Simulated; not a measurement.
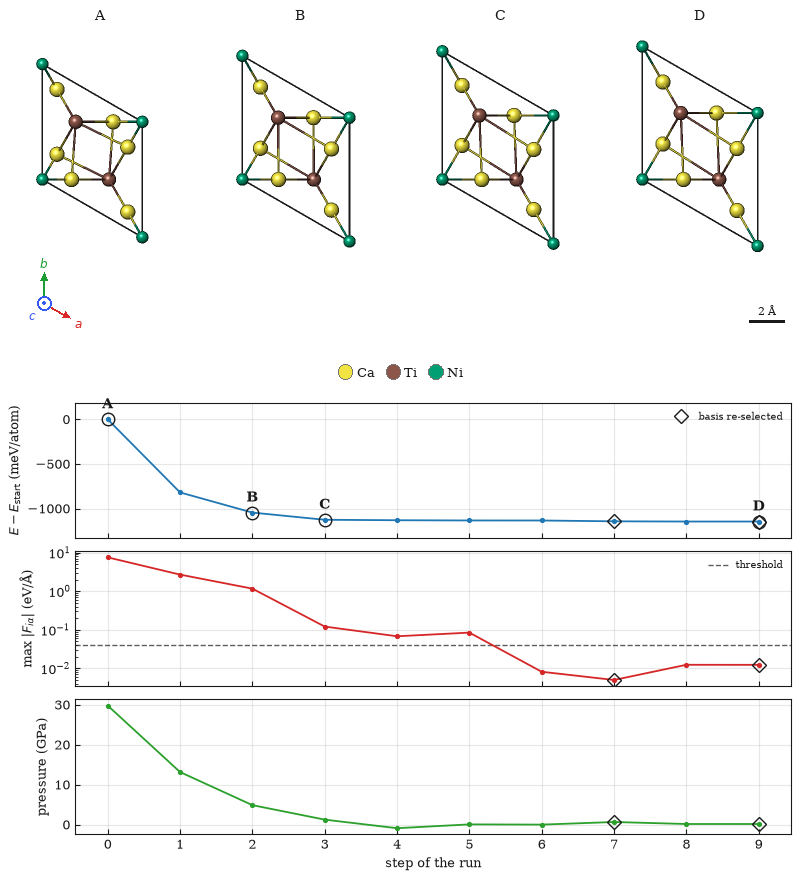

Frames of a relaxation of a crystal of Ca₃TiNi (built on the hexagonal perovskite (2H) type) (coarse preliminary run), marked on the history of the run. The picture is a ball-and-stick view of the cell of the calculation, seen along the c axis.

Case: hexagonal perovskite (2H) type (P6_3/mmc, No. 194).

Computed with DFT PBE, scalar-relativistic, plane waves, PAW.

The input:
```yaml
crystal:
  lattice:
    - [6.6880640017, 0.0, 0.0]
    - [-3.3440320009, 5.7920333276, 0.0]
    - [0.0, 0.0, 5.7139587652]
  atoms:
    - { symbol: Ca, position: [0.146, 0.2919999999, 0.25] }
    - { symbol: Ca, position: [0.854, 0.146, 0.75] }
    - { symbol: Ca, position: [0.854, 0.7080000001, 0.75] }
    - { symbol: Ca, position: [0.146, 0.854, 0.25] }
    - { symbol: Ca, position: [0.7080000001, 0.854, 0.25] }
    - { symbol: Ca, position: [0.2919999999, 0.146, 0.75] }
    - { symbol: Ti, position: [0.3333333333, 0.6666666667, 0.75], spin: 2.2 }
    - { symbol: Ti, position: [0.6666666667, 0.3333333333, 0.25], spin: 2.2 }
    - { symbol: Ni, position: [0.0, 0.0, 0.5] }
    - { symbol: Ni, position: [0.0, 0.0, 0.0] }
basis:
  ecutwfc: 420
kpoints:
  mp_grid: { grid: [3, 3, 4] }
hamiltonian:
  xc: pbe
scf:
  occupations: { method: gaussian, width: 0.1 }
  lower_state_search: "off"
output:
  forces: true
  stress: true
  eigenvalues: true
  populations: true
magnetization:
  spin_polarized: true
relax:
  adjacent_minimum: "off"
  f_tol: 0.04
  max_steps: 70
  cell: { stress_tol: 0.4 }
```

Command:
```bash
dft run input.yaml --threads 1 --pin off --max-ram 2560MiB --backend cpu --events-out ev --progress --plain --runs-dir out
```

What happens along the run?

The largest moves relative to the cell, 0.43 Å, are those of Ca1, Ca2, Ca3, Ca4, Ca5 and Ca6. Ca3 goes along [−1 −2 0]. Ti and Ni stay in place. The volume changes by +30.6 %, with a = b 6.688 → 7.708 Å (+15.2 %), c 5.714 → 5.619 Å (−1.7 %). Near-neighbour distances that change, for instance: Ca1–Ca4 2.929 → 4.116 Å, Ca1–Ni10 2.214 → 2.760 Å, Ca1–Ti8 3.353 → 3.857 Å, Ca1–Ca2 3.320 → 3.680 Å. Among the angles between lasting bonds that change: Ni9–Ca2–Ni10 80.4° → 61.2°, Ti8–Ca2–Ni10 167.4° → 157.0°, Ti8–Ca2–Ni9 87.0° → 95.8°. The space group stays P6_3/mmc (No. 194). Over 7 accepted moves (9 points after the start) the energy falls by 1145 meV per atom. The largest force component goes from 7.5 to 0.012 eV/Å. The pressure goes from 29.80 to 0.16 GPa. At 2 points the geometry stayed and the basis and grid were re-selected for the new cell (energy shift of 9.2 meV per atom at most each time). Cost: 4.3 min on 1 thread of Arm Neoverse V2 (shared host), peak memory 0.81 GiB. From step 0 to 2: Ca atoms move most (0.28 Å), volume +20.5 %, energy −1045 meV per atom. From step 2 to 3: Ca atoms move most (0.11 Å), volume +4.0 %, energy −80.6 meV per atom. From step 3 to 9: volume +4.2 %, energy −19.7 meV per atom.

```tsv
step	E − E(0), meV/atom	largest force component, eV/Å	pressure, GPa	volume, Å³/atom	note
0	0.00	7.5434	29.80	22.134	
1	-818.99	2.6955	13.16	23.873	
2	-1044.86	1.1669	4.88	26.671	
3	-1125.41	0.1214	1.25	27.748	
4	-1130.51	0.0681	-0.89	29.119	
5	-1133.16	0.0846	0.06	28.300	
6	-1133.49	0.0082	0.01	28.440	
7	-1142.73	0.0050	0.66	28.440	same geometry, new basis
8	-1145.13	0.0124	0.16	28.910	
9	-1145.15	0.0124	0.16	28.910	same geometry, new basis
```
